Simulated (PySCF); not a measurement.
```xyz
13

C     0.9027    0.4712    1.0274
C    -0.5145    0.0488    0.6778
C    -1.5586    0.8639    1.4225
C    -2.9680    0.4896    1.0748
O    -3.3270   -0.3231    0.2952
Cl   -4.1635    1.4565    2.0063
H     1.0810    1.5292    0.7769
H     1.1066    0.3482    2.1032
H     1.6433   -0.1289    0.4789
H    -0.6885    0.1473   -0.4057
H    -0.6635   -1.0190    0.9057
H    -1.4559    1.9450    1.2238
H    -1.4563    0.7675    2.5171
```

Geometry: PBE0-D3(BJ)/def2-SVP.

Theory: PBE0/def2-SVPD, SCF density, gas phase in PySCF.

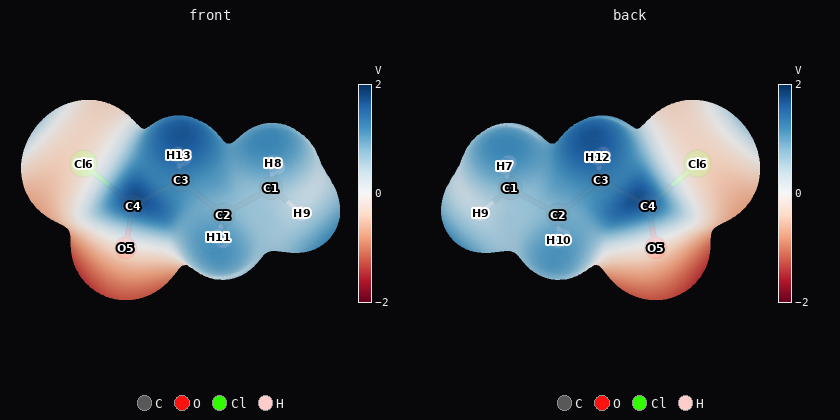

C₄H₇ClO (SMILES CCCC(=O)Cl). The electrostatic potential painted on the density surface at 0.004 e/bohr³, seen from the front and from behind; red is negative and blue positive.

Q: Describe the electrostatic potential map.

A: The most negative region (about −1.4 V) lies over O5, the most positive (about +1.7 V) over C4, H12 and H13. Cl6 shows a σ-hole: about +0.6 V at the tip opposite its bond, against about −0.4 V on its flanks. O5 is a likely acceptor of a hydrogen bond.

Q: How polar is the molecule by this calculation?

A: Its dipole moment is 3.03 D.

Timing: the TDDFT PBE0/def2-SVPD run behind this (13 atoms in its input) took 2.9 min on one thread of Intel Xeon Platinum 8488C, with a peak memory of 0.94 GiB. The host was shared with other jobs.
